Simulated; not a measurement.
# Si on Mo(110): the work function

The potential energy of an electron, averaged over planes parallel to the surface, for a clean slab of Mo(110) and one with Si on its upper face (PBE). Zero is each slab's Fermi level.

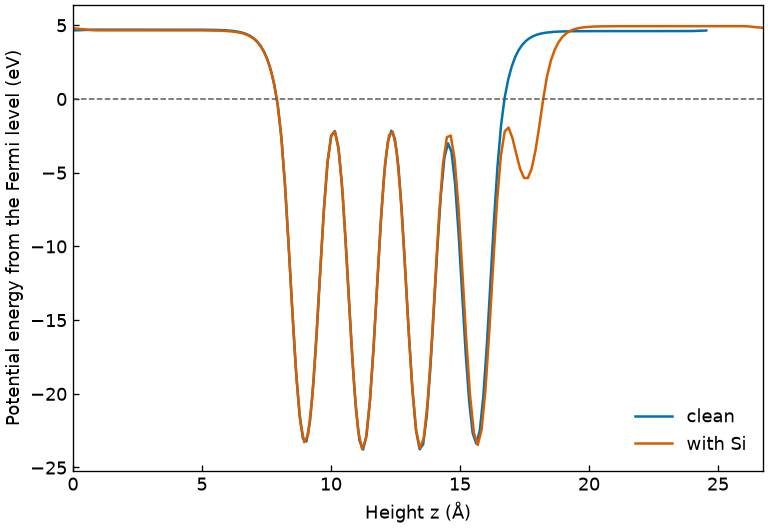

There is one Si atom to 14.0 Å² of surface. Si raises the work function of the covered face from 4.60 to 4.93 eV; the bare lower face of the same slab stays at 4.65 eV. A rise means that the layer carries a dipole with its negative end outwards, of 0.03 e Å for each adsorbate. The slopes at the cell's edges are the counter-step of the dipole correction.

Values given without a source come from calculations.

Wall times of the underlying runs (PBE, cutoff 420 eV), all on 4 threads of Arm Neoverse V1, shared host:

| run | formula | atoms | k-mesh | wall time |
| --- | --- | --- | --- | --- |
| relaxation of atoms | Mo | 4 | 12×12×1 | 26 s |
| relaxation of atoms and DOS | SiMo8 | 18 | 6×6×1 | 7.2 min |
